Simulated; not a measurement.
# BiO3: candidate structures

Which of 2 starting structures gives the lowest energy for BiO3? Each is relaxed alike.

Computed with an electronic-structure code (DFT PBE, scalar-relativistic, plane waves, PAW, unless a step's input says otherwise).

## 1. Starting point

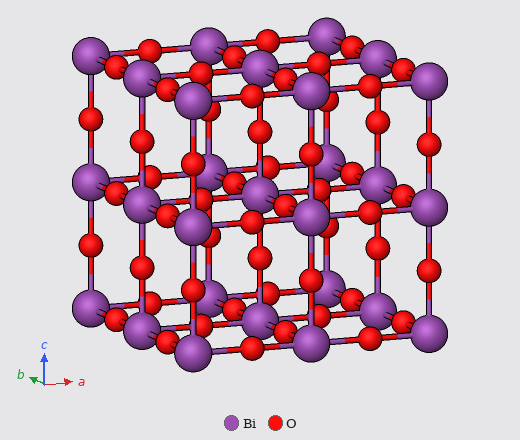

Start, viewed slightly off an axis; bismuth purple, oxygen red. 2×2×2 cells are drawn. Atoms on the faces are drawn again on the opposite ones.

Structure file:

```
Bi O
1.0
     4.07078    0.00000    0.00000
     0.00000    4.07078    0.00000
     0.00000    0.00000    4.07078
Bi O
1 3
Direct
  0.00000 0.00000 0.00000
  0.50000 0.00000 0.00000
  0.00000 0.50000 0.00000
  0.00000 0.00000 0.50000
```

This is candidate A: ReO3 type (Pm-3m, No. 221).

## 2. Quick check of gap, pressure and forces (candidate A)

input.yaml reads:

```yaml
crystal:
  lattice:
    - [4.0707824142, 0.0, 0.0]
    - [0.0, 4.0707824142, 0.0]
    - [0.0, 0.0, 4.0707824142]
  atoms:
    - { symbol: Bi, position: [0.0, 0.0, 0.0] }
    - { symbol: O, position: [0.5, 0.0, 0.0] }
    - { symbol: O, position: [0.0, 0.5, 0.0] }
    - { symbol: O, position: [0.0, 0.0, 0.5] }
basis:
  ecutwfc: 420
kpoints:
  mp_grid: { grid: [4, 4, 4] }
hamiltonian:
  xc: pbe
scf:
  occupations: { method: gaussian, width: 0.1 }
  lower_state_search: "off"
output:
  forces: true
  stress: true
  eigenvalues: true
```

Run with:

```sh
> dft run input.yaml --threads 1 --pin off --max-ram 2560MiB --backend cpu --events-out ev --progress --plain --runs-dir out
```

Standard output (excerpt; [...] marks lines left out):

```text
Warning: RAYON_NUM_THREADS=1 ignored (pool sized by the plan → 1); use --threads N
[...]
Pseudopotentials: kind: paw
Pseudopotential: Bi, paw, valence charge 15, recommended cutoff 420 eV (normal), Bi.paw
Pseudopotential: O, paw, valence charge 6, recommended cutoff 420 eV (normal), O.paw
Functional definition: PBE
[...]
Crystal: 4 atoms, lattice volume = 67.458 Å³
Basis set: ecut = 420 eV, 1357 PW (Γ), exchange–correlation on 60×60×60 points (8 copies of the dense FFT grid, shifted against one another)
Bands: 21, of which v1, the nominal top of the filled ones, is band 17 counted from 1 (16 counted from 0)
Symmetry: 48 space group operations
Space group: Pm-3m (ITA 221), of the structure as read, at distance tolerance 4.1e-5 Å
[...]
SCF converged after 6 iterations
Free energy (F): -14091.578653 eV
[...]
E sigma→0 (E₀):  -14091.564685 eV
Entropy (-TS):   -0.027935 eV (-6.984 meV/atom)
Fermi energy:    3.567361 eV
[...]
--- Forces (eV/Å), atoms counted from 1 ---
  atom   1  Bi    -0.00000000     0.00000000    -0.00000000
  atom   2  O      0.00000000    -0.00000000    -0.00000000
  atom   3  O      0.00000000    -0.00000000    -0.00000000
  atom   4  O      0.00000000    -0.00000000     0.00000000
[...]
--- Stress (GPa, compression-positive) ---
        9.127394      -0.000000       0.000000
       -0.000000       9.127394       0.000000
        0.000000       0.000000       9.127394
  P = ⅓ Tr σ = 9.1274 GPa (91.274 kbar)
--- Band table (eV; the first three rows and the last of 10) ---
[... band rows left out ...]
[...]
```

Run time: 2 s. Hardware: 1 thread of Arm Neoverse N1, shared host; peak memory 0.29 GiB.

Read-out: pressure 9.1 GPa, largest force 0.00 eV/Å, gap on this mesh none (metal). With stress or forces this large, a rough relaxation on a coarse mesh goes ahead of the careful one.

## 3. A loose first relaxation (candidate A)

input.yaml: that of step 2 with these lines changed.

```diff
@@ -23 +23,6 @@
   eigenvalues: true
+relax:
+  adjacent_minimum: "off"
+  f_tol: 0.04
+  max_steps: 70
+  cell: { stress_tol: 0.4 }
```

Run with:

```sh
> dft run input.yaml --threads 1 --pin off --max-ram 2560MiB --backend cpu --events-out ev --progress --plain --runs-dir out
```

Standard output:

```text
Warning: RAYON_NUM_THREADS=1 ignored (pool sized by the plan → 1); use --threads N
Engine: dft, aarch64-unknown-linux-gnu
[... 4 set-up lines as earlier in the session ...]
  parameter kappa = 0.804
  parameter beta = 0.06672455060314922
  exchange = pbe_x(kappa = kappa, mu = beta*pi^2/3)
  correlation = pbe_c(beta = beta)
Crystal: 4 atoms, lattice volume = 67.458 Å³
Basis set: ecut = 420 eV, 1357 PW (Γ), exchange–correlation on 60×60×60 points (8 copies of the dense FFT grid, shifted against one another)
Bands: 21, of which v1, the nominal top of the filled ones, is band 17 counted from 1 (16 counted from 0)
[... 2 set-up lines as earlier in the session ...]
k-points: 10 of 64
Non-local potential: Bi, projectors of the file, l = 0: 2, l = 1: 2, l = 2: 2, l = 3: 2
Non-local potential: O, projectors of the file, l = 0: 2, l = 1: 2, l = 2: 1
PAW form: soft (Blöchl's): semilocal exchange-correlation on the pseudo side does not see the compensation charge
PAW one-centre angular grid: Bi, 590 points (default); XC on 64 Gauss nodes
PAW one-centre angular grid: O, 110 points (default); XC on 64 Gauss nodes
Initial density: superposition of atomic densities (neutral atoms: chi_scale 0, normalization atom), corrected by the library's trained network
Initial wavefunctions: pseudopotential atomic-orbital guess
Functional: x = pbe(κ = 0.804, μ = 0.2195149727645171), c = pbe(β = 0.06672455060314922)
SCF iter   1: F=—  HF=-14091.579208 eV  |F-HF|=—  |Δ(HF+E_count)|=         —  Δρ=4.43e-3  dr2=5.43e-3  ethr=1.77e-3  ⟨swp⟩=6.0  Hψ=975  notcnv=0
preconditioner: auto → LDOS  [metal: Δε(μ)=0.067 eV  Ē_g=18.049 eV  σ=0.100 eV  W_gap=0.34  n_scr=18 (ndim 8)  ℏωp=26.0 eV  f_vac=0.234  D(μ)=5.53/eV (n_scr^D=80)  β→1.0]
SCF iter   2: F=—  HF=-14091.578844 eV  |F-HF|=—  |Δ(HF+E_count)|=   3.64e-4  Δρ=5.82e-4  dr2=1.49e-4  ethr=1.64e-5  ⟨swp⟩=2.3  Hψ=463  notcnv=0
SCF iter   3: F=—  HF=-14091.578971 eV  |F-HF|=—  |Δ(HF+E_count)|=   1.27e-4  Δρ=3.55e-4  dr2=8.54e-5  ethr=4.51e-7  ⟨swp⟩=2.1  Hψ=356  notcnv=0
SCF iter   4: F=—  HF=-14091.578649 eV  |F-HF|=—  |Δ(HF+E_count)|=   3.21e-4  Δρ=7.56e-5  dr2=2.46e-6  ethr=2.59e-7  ⟨swp⟩=2.0  Hψ=336  notcnv=0
iter 5 did not close the SCF: its close was put off for the readings that it lacked (scf_convergence_deferred on its scf_iter line)
SCF iter   5: F=-14091.578653 eV  HF=-14091.578653 eV  |F-HF|=2.39e-8  |Δ(HF+E_count)|=   3.39e-6  Δρ=8.03e-6  dr2=3.59e-8  ethr=7.46e-9  ⟨swp⟩=2.2  Hψ=351  notcnv=0
SCF iter   6: F=-14091.578653 eV  HF=-14091.578653 eV  |F-HF|=6.08e-10  |Δ(HF+E_count)|=   3.56e-8  Δρ=1.86e-6  dr2=1.05e-9  ethr=1.09e-10  ⟨swp⟩=3.8  Hψ=952  notcnv=0
SCF 1 converged in 6 iterations: F = -14091.578653 eV  dr2 = 1.05e-9
relax step   1: F+E_penalty+E_count = -14091.57865261 eV  Δ(F+E_penalty+E_count) = +0.000e0 eV  max|allowed force component| = 8.579e-30 eV/Å  Δτ_max = 0.0000 Å  P = +9.127 GPa  Ω = 67.458 Å³  (6 SCF iters, dr2 threshold 1.00e-7 eV, accepted)
Crystal: 4 atoms, lattice volume = 72.242 Å³
Basis set: ecut = 420 eV, 1365 PW (Γ), exchange–correlation on 60×60×60 points (8 copies of the dense FFT grid, shifted against one another)
Initial density: handed on by an earlier stage of this run
Initial wavefunctions: those handed on with the density
iter 1 solved again at ethr=1.82e-4 eV; its pass at ethr=3.10e-3 eV (dr2=6.00e-2 eV) is discarded
SCF iter   1: F=—  HF=-14091.721523 eV  |F-HF|=—  |Δ(HF+E_count)|=         —  Δρ=9.90e-3  dr2=5.96e-2  ethr=1.82e-4  ⟨swp⟩=1.0  Hψ=1190  notcnv=0
preconditioner: auto → LDOS  [metal: Δε(μ)=0.069 eV  Ē_g=17.445 eV  σ=0.100 eV  W_gap=0.34  n_scr=18 (ndim 8)  ℏωp=25.1 eV  f_vac=0.257  D(μ)=5.95/eV (n_scr^D=80)  β→1.0]
SCF iter   2: F=—  HF=-14091.702209 eV  |F-HF|=—  |Δ(HF+E_count)|=   1.93e-2  Δρ=3.52e-3  dr2=2.75e-3  ethr=1.81e-4  ⟨swp⟩=2.3  Hψ=361  notcnv=0
SCF iter   3: F=—  HF=-14091.703835 eV  |F-HF|=—  |Δ(HF+E_count)|=   1.63e-3  Δρ=9.41e-4  dr2=5.81e-4  ethr=8.34e-6  ⟨swp⟩=2.0  Hψ=390  notcnv=0
SCF iter   4: F=—  HF=-14091.703811 eV  |F-HF|=—  |Δ(HF+E_count)|=   2.44e-5  Δρ=4.05e-4  dr2=1.24e-4  ethr=1.76e-6  ⟨swp⟩=2.9  Hψ=395  notcnv=0
SCF iter   5: F=—  HF=-14091.703373 eV  |F-HF|=—  |Δ(HF+E_count)|=   4.37e-4  Δρ=7.12e-5  dr2=4.19e-6  ethr=3.77e-7  ⟨swp⟩=2.1  Hψ=284  notcnv=0
SCF iter   6: F=-14091.703372 eV  HF=-14091.703372 eV  |F-HF|=3.73e-8  |Δ(HF+E_count)|=   9.19e-7  Δρ=1.12e-5  dr2=1.02e-7  ethr=1.21e-9  ⟨swp⟩=7.0  Hψ=1033  notcnv=0
SCF 2 converged in 6 iterations: F = -14091.703372 eV  dr2 = 1.02e-7
relax step   2: F+E_penalty+E_count = -14091.70337234 eV  Δ(F+E_penalty+E_count) = -1.247e-1 eV  max|allowed force component| = 2.420e-30 eV/Å  Δτ_max = 0.0000 Å  P = +0.845 GPa  Ω = 72.242 Å³  energy of the carried Pulay correction = -1.609e-2 eV  (6 SCF iters, dr2 threshold 4.00e-7 eV, accepted)
Crystal: 4 atoms, lattice volume = 72.768 Å³
iter 1 solved again at ethr=2.16e-6 eV; its pass at ethr=3.10e-3 eV (dr2=7.11e-4 eV) is discarded
SCF iter   1: F=—  HF=-14091.703810 eV  |F-HF|=—  |Δ(HF+E_count)|=         —  Δρ=9.68e-4  dr2=5.79e-4  ethr=2.16e-6  ⟨swp⟩=2.2  Hψ=1136  notcnv=0
preconditioner: auto → LDOS  [metal: Δε(μ)=0.067 eV  Ē_g=17.421 eV  σ=0.100 eV  W_gap=0.34  n_scr=18 (ndim 8)  ℏωp=25.0 eV  f_vac=0.253  D(μ)=6.06/eV (n_scr^D=80)  β→1.0]
SCF iter   2: F=—  HF=-14091.703626 eV  |F-HF|=—  |Δ(HF+E_count)|=   1.84e-4  Δρ=3.45e-4  dr2=2.64e-5  ethr=1.75e-6  ⟨swp⟩=2.1  Hψ=316  notcnv=0
SCF iter   3: F=—  HF=-14091.703233 eV  |F-HF|=—  |Δ(HF+E_count)|=   3.93e-4  Δρ=9.70e-5  dr2=6.30e-6  ethr=8.00e-8  ⟨swp⟩=2.4  Hψ=359  notcnv=0
SCF iter   4: F=—  HF=-14091.703232 eV  |F-HF|=—  |Δ(HF+E_count)|=   3.25e-7  Δρ=3.68e-5  dr2=1.06e-6  ethr=1.91e-8  ⟨swp⟩=2.6  Hψ=317  notcnv=0
SCF iter   5: F=-14091.703232 eV  HF=-14091.703232 eV  |F-HF|=2.27e-8  |Δ(HF+E_count)|=   2.20e-7  Δρ=6.90e-6  dr2=3.84e-8  ethr=1.21e-9  ⟨swp⟩=5.9  Hψ=897  notcnv=0
SCF 3 converged in 5 iterations: F = -14091.703232 eV  dr2 = 3.84e-8
relax step   3: F+E_penalty+E_count = -14091.70323212 eV  Δ(F+E_penalty+E_count) = +1.402e-4 eV  max|allowed force component| = 1.454e-30 eV/Å  Δτ_max = 0.0000 Å  P = +0.113 GPa  Ω = 72.768 Å³  energy of the carried Pulay correction = -1.779e-2 eV  (5 SCF iters, dr2 threshold 4.00e-7 eV, accepted)
Initial wavefunctions: pseudopotential atomic-orbital guess (no wavefunctions were taken with the density)
iter 1 solved again at ethr=2.43e-7 eV; its pass at ethr=3.10e-3 eV (dr2=8.00e-5 eV) is discarded
SCF iter   1: F=—  HF=-14091.726744 eV  |F-HF|=—  |Δ(HF+E_count)|=         —  Δρ=8.02e-4  dr2=6.07e-5  ethr=2.43e-7  ⟨swp⟩=3.3  Hψ=1655  notcnv=0
preconditioner: auto → LDOS  [metal: Δε(μ)=0.066 eV  Ē_g=17.415 eV  σ=0.100 eV  W_gap=0.33  n_scr=18 (ndim 8)  ℏωp=25.0 eV  f_vac=0.253  D(μ)=6.08/eV (n_scr^D=80)  β→1.0]
SCF iter   2: F=—  HF=-14091.729694 eV  |F-HF|=—  |Δ(HF+E_count)|=   2.95e-3  Δρ=2.34e-4  dr2=2.18e-5  ethr=1.84e-7  ⟨swp⟩=2.7  Hψ=350  notcnv=0
SCF iter   3: F=—  HF=-14091.729683 eV  |F-HF|=—  |Δ(HF+E_count)|=   1.02e-5  Δρ=3.46e-5  dr2=3.86e-7  ethr=6.61e-8  ⟨swp⟩=2.4  Hψ=334  notcnv=0
SCF iter   4: F=—  HF=-14091.729673 eV  |F-HF|=—  |Δ(HF+E_count)|=   1.04e-5  Δρ=1.40e-5  dr2=1.32e-7  ethr=1.17e-9  ⟨swp⟩=2.0  Hψ=345  notcnv=0
SCF iter   5: F=—  HF=-14091.729673 eV  |F-HF|=—  |Δ(HF+E_count)|=   3.41e-8  Δρ=6.55e-6  dr2=2.71e-8  ethr=3.98e-10  ⟨swp⟩=2.1  Hψ=303  notcnv=0
SCF iter   6: F=-14091.729673 eV  HF=-14091.729673 eV  |F-HF|=2.55e-10  |Δ(HF+E_count)|=   1.22e-8  Δρ=1.64e-6  dr2=1.75e-9  ethr=7.76e-12  ⟨swp⟩=3.5  Hψ=920  notcnv=0
SCF 4 converged in 6 iterations: F = -14091.729673 eV  dr2 = 1.75e-9
relax step   4: F+E_penalty+E_count = -14091.72967298 eV  Δ(F+E_penalty+E_count) = -2.644e-2 eV  max|allowed force component| = 3.028e-30 eV/Å  Δτ_max = 0.0000 Å  P = +0.675 GPa  Ω = 72.768 Å³  stress off target by 6.75e-1 GPa  SCF on the basis re-selected at this cell (its energy is not comparable with the rows above)  (6 SCF iters)
basis re-selected at this cell: Δ(F+E_penalty+E_count) = -2.644e-2 eV, ΔP = +0.562 GPa vs the last step (what re-selecting the basis moved, of the pressure what is left beyond the Pulay correction that the steps carried, after the strain that the cell walked since its last selection, with what the two solves' SCF thresholds leave and, on support functions, any second-order correction that the steps lacked; it is no measure of the basis error at this ecutwfc). This SCF's stress stands 6.75e-1 GPa from its target on what of the cell is left free (relax.cell.stress_tol is 4.00e-1 GPa) and its largest allowed force component is 3.03e-30 eV/Å (relax.f_tol is 4.00e-2 eV/Å): not within both, so this SCF does not close the relaxation
Crystal: 4 atoms, lattice volume = 73.258 Å³
iter 1 solved again at ethr=1.82e-6 eV; its pass at ethr=3.10e-3 eV (dr2=5.99e-4 eV) is discarded
SCF iter   1: F=—  HF=-14091.729694 eV  |F-HF|=—  |Δ(HF+E_count)|=         —  Δρ=8.64e-4  dr2=4.69e-4  ethr=1.82e-6  ⟨swp⟩=2.1  Hψ=1148  notcnv=0
preconditioner: auto → LDOS  [metal: Δε(μ)=0.066 eV  Ē_g=17.368 eV  σ=0.100 eV  W_gap=0.33  n_scr=18 (ndim 8)  ℏωp=24.9 eV  f_vac=0.257  D(μ)=6.12/eV (n_scr^D=80)  β→1.0]
SCF iter   2: F=—  HF=-14091.729549 eV  |F-HF|=—  |Δ(HF+E_count)|=   1.45e-4  Δρ=3.07e-4  dr2=2.10e-5  ethr=1.42e-6  ⟨swp⟩=2.1  Hψ=310  notcnv=0
SCF iter   3: F=—  HF=-14091.729170 eV  |F-HF|=—  |Δ(HF+E_count)|=   3.79e-4  Δρ=8.84e-5  dr2=5.26e-6  ethr=6.38e-8  ⟨swp⟩=2.3  Hψ=351  notcnv=0
SCF iter   4: F=—  HF=-14091.729170 eV  |F-HF|=—  |Δ(HF+E_count)|=   1.78e-7  Δρ=3.26e-5  dr2=8.45e-7  ethr=1.59e-8  ⟨swp⟩=2.2  Hψ=287  notcnv=0
SCF iter   5: F=-14091.729169 eV  HF=-14091.729169 eV  |F-HF|=1.78e-8  |Δ(HF+E_count)|=   1.69e-7  Δρ=6.13e-6  dr2=3.06e-8  ethr=1.21e-9  ⟨swp⟩=5.8  Hψ=883  notcnv=0
SCF 5 converged in 5 iterations: F = -14091.729169 eV  dr2 = 3.06e-8
relax step   5: F+E_penalty+E_count = -14091.72916934 eV  Δ(F+E_penalty+E_count) = +5.036e-4 eV  max|allowed force component| = 1.126e-30 eV/Å  Δτ_max = 0.0000 Å  P = +0.069 GPa  Ω = 73.258 Å³  energy of the carried Pulay correction = -1.635e-3 eV  (5 SCF iters, dr2 threshold 4.00e-7 eV, accepted)
iter 1 solved again at ethr=3.19e-8 eV; its pass at ethr=3.10e-3 eV (dr2=1.05e-5 eV) is discarded
SCF iter   1: F=—  HF=-14091.730658 eV  |F-HF|=—  |Δ(HF+E_count)|=         —  Δρ=1.87e-4  dr2=1.12e-6  ethr=3.19e-8  ⟨swp⟩=4.0  Hψ=1759  notcnv=0
preconditioner: auto → LDOS  [metal: Δε(μ)=0.066 eV  Ē_g=17.367 eV  σ=0.100 eV  W_gap=0.33  n_scr=18 (ndim 8)  ℏωp=24.9 eV  f_vac=0.256  D(μ)=6.14/eV (n_scr^D=80)  β→1.0]
SCF iter   2: F=—  HF=-14091.731394 eV  |F-HF|=—  |Δ(HF+E_count)|=   7.36e-4  Δρ=2.57e-5  dr2=3.70e-7  ethr=3.40e-9  ⟨swp⟩=2.8  Hψ=398  notcnv=0
SCF iter   3: F=—  HF=-14091.731394 eV  |F-HF|=—  |Δ(HF+E_count)|=   6.69e-7  Δρ=6.41e-6  dr2=1.51e-8  ethr=1.12e-9  ⟨swp⟩=2.7  Hψ=397  notcnv=0
SCF iter   4: F=—  HF=-14091.731394 eV  |F-HF|=—  |Δ(HF+E_count)|=   6.86e-7  Δρ=2.56e-6  dr2=4.63e-9  ethr=7.76e-12  ⟨swp⟩=6.7  Hψ=994  notcnv=0
SCF iter   5: F=-14091.731394 eV  HF=-14091.731394 eV  |F-HF|=4.42e-10  |Δ(HF+E_count)|=  1.06e-10  Δρ=3.88e-7  dr2=8.86e-11  ethr=7.76e-12  ⟨swp⟩=4.9  Hψ=733  notcnv=0
SCF 6 converged in 5 iterations: F = -14091.731394 eV  dr2 = 8.86e-11
relax step   6: F+E_penalty+E_count = -14091.73139423 eV  Δ(F+E_penalty+E_count) = -2.225e-3 eV  max|allowed force component| = 1.204e-30 eV/Å  Δτ_max = 0.0000 Å  P = +0.086 GPa  Ω = 73.258 Å³  stress off target by 8.56e-2 GPa  SCF on the basis re-selected at this cell (its energy is not comparable with the rows above)  (5 SCF iters)
basis re-selected at this cell: Δ(F+E_penalty+E_count) = -2.225e-3 eV, ΔP = +0.017 GPa vs the last step (what re-selecting the basis moved, of the pressure what is left beyond the Pulay correction that the steps carried, after the strain that the cell walked since its last selection, with what the two solves' SCF thresholds leave and, on support functions, any second-order correction that the steps lacked; it is no measure of the basis error at this ecutwfc). This SCF's stress stands 8.56e-2 GPa from its target on what of the cell is left free (relax.cell.stress_tol is 4.00e-1 GPa) and its largest allowed force component is 1.20e-30 eV/Å (relax.f_tol is 4.00e-2 eV/Å): within both
SCF converged after 5 iterations
Free energy (F): -14091.731394 eV
Harris-Foulkes:  -14091.731394 eV  (|F-HF|=4.42e-10)
Internal energy: -14091.700696 eV  (E = F + TS)
E sigma→0 (E₀):  -14091.716045 eV
Entropy (-TS):   -0.030698 eV (-7.675 meV/atom)
Fermi energy:    2.724539 eV
--- Per-component energies (eV) ---
  E_band       = -264.380302
  E_kinetic    = 817.855309
  E_local      = -3392.898208  (includes V_loc(G=0)·N_el)
  E_nonlocal   = 716.976099
  E_hartree    = 1206.653514
  E_xc         = -363.585291
  E_vxc        = -415.381830  (∫ρ·V_xc dr)
  E_paw        = -11145.321488  (= ΣΔE_a)
  E_vpaw       = -404.245804  (= ΣTr[D̂ρ^β])
  E_aug_tail   = 0.006570  (compensation charges beyond the density's cutoff)
  E_ewald      = -1931.387199
  E_smearing   = -0.030698  (= −TS)
  E_closure    = -0.000000  (closes the sum)
  Σ components = -14091.731394   (vs F -14091.731394, Δ=0.00e0)
--- Forces (eV/Å), atoms counted from 1 ---
  atom   1  Bi     0.00000000    -0.00000000     0.00000000
  atom   2  O     -0.00000000     0.00000000    -0.00000000
  atom   3  O      0.00000000    -0.00000000    -0.00000000
  atom   4  O     -0.00000000    -0.00000000     0.00000000
  max |Σ_I F_I| component: 1.50e-30 eV/Å
--- Stress (GPa, compression-positive) ---
        0.085623      -0.000000       0.000000
       -0.000000       0.085623       0.000000
        0.000000       0.000000       0.085623
  P = ⅓ Tr σ = 0.0856 GPa (0.856 kbar)
--- Band table (eV; the first three rows and the last of 10) ---
  k-point 0: bands = ["-19.5031", "-19.5031", "-18.7500", "-18.7500", "-18.7500", "-15.4087", "-12.0159", "-12.0159", "-2.3085", "-2.3085", "-2.3085", "-0.9162", "2.0949", "2.0949", "2.0949", "2.2764", "2.2764", "2.2764", "10.2615", "14.7050", "14.7050"]
  k-point 1: bands = ["-19.5025", "-19.3755", "-18.7574", "-18.7574", "-18.7498", "-15.1526", "-12.7255", "-12.0121", "-3.6025", "-2.2113", "-2.2113", "0.7828", "2.1021", "2.1021", "2.1921", "2.2376", "2.2376", "2.9844", "10.9051", "13.4003", "14.1972"]
  k-point 2: bands = ["-19.5019", "-19.2424", "-18.7648", "-18.7648", "-18.7497", "-14.5719", "-13.7494", "-12.0082", "-4.1092", "-2.1100", "-2.1100", "1.0160", "2.1109", "2.1121", "2.1121", "2.1937", "2.1937", "5.0718", "11.0056", "13.5619", "13.5944"]
  k-point 9: bands = ["-19.0632", "-19.0632", "-18.7799", "-18.7799", "-18.7799", "-13.7151", "-13.7151", "-13.7151", "-8.5746", "1.0329", "1.0329", "1.0329", "1.9280", "1.9280", "3.0765", "3.0765", "3.0765", "8.6611", "9.3619", "9.3619", "9.3619"]
--- Relaxed structure (4 steps of the walk, 4 accepted, 2 SCFs on fresh bases) ---
  F+E_penalty+E_count = -14091.73139423 eV   max|allowed force component| = 1.204e-30 eV/Å   (the final SCF, on the basis selected at the relaxed cell)
  cell:  # Å, volume = 73.2582 Å³
    - [4.184260805222315, -4.834886631222123e-34, 4.81482486096809e-34]
    - [-4.834886631222123e-34, 4.184260805222315, 0.0]
    - [-3.209883240645393e-35, 0.0, 4.184260805222315]
  atoms:
    - { symbol: Bi, position: [4.312205169921893e-37, 2.5411209037341976e-37, -1.2320586199863283e-37] }
    - { symbol: O, position: [0.5, 2.849135558748903e-37, 1.232058619986211e-37] }
    - { symbol: O, position: [1.8480879299660595e-37, 0.5, 1.2320586199863283e-37] }
    - { symbol: O, position: [-6.160293099819534e-38, -9.471450641183767e-37, 0.5] }
```

Run time: 12 s. Hardware: 1 thread of Arm Neoverse N1, shared host; peak memory 0.31 GiB.

Relaxation path:

| step | E - E(step 1) (eV/cell) | largest force component (eV/Å) | pressure (GPa) | volume (Å³) |
| --- | --- | --- | --- | --- |
| 1 | 0.0000 | 0.0000 | 9.13 | 67.46 |
| 2 | -0.1247 | 0.0000 | 0.84 | 72.24 |
| 3 | -0.1246 | 0.0000 | 0.11 | 72.77 |
| 4 | -0.1510 | 0.0000 | 0.68 | 72.77 |
| 5 | -0.1505 | 0.0000 | 0.07 | 73.26 |
| 6 | -0.1527 | 0.0000 | 0.09 | 73.26 |

Step 1 is the start. Steps 4, 6 each repeat the geometry before them on a plane-wave basis chosen anew, so the energy can jump there without any move.

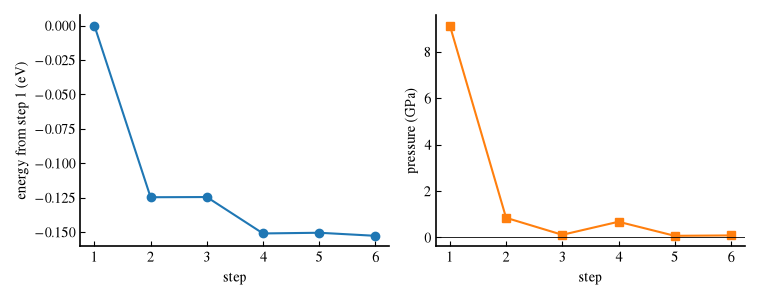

Energy and pressure along the relaxation.

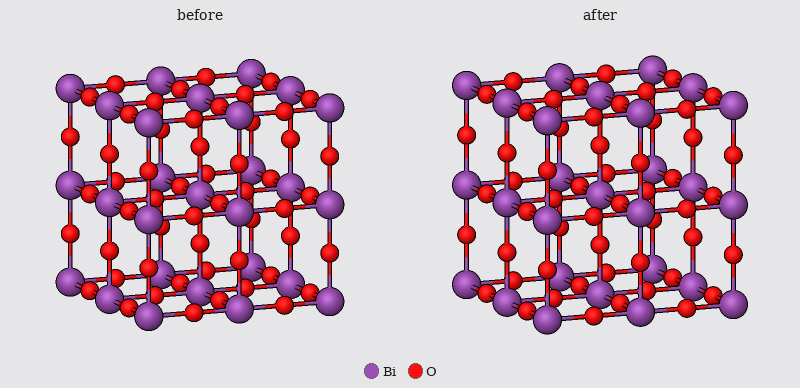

The structure before (left) and after (right) the relaxation, drawn at the same scale.

|  | before | after | change |
| --- | --- | --- | --- |
| a (Å) | 4.071 | 4.184 | +2.8 % |
| b (Å) | 4.071 | 4.184 | +2.8 % |
| c (Å) | 4.071 | 4.184 | +2.8 % |
| volume (Å³/atom) | 16.86 | 18.31 | +8.6 % |
| shortest distance (Å) | 2.035 | 2.092 | +2.8 % |
| space group (0.01 Å) | Pm-3m | Pm-3m | same |

The run keeps the 48 symmetry operations of the start, so it could not have lowered the symmetry.

(Part 1 of 4 ends here.)
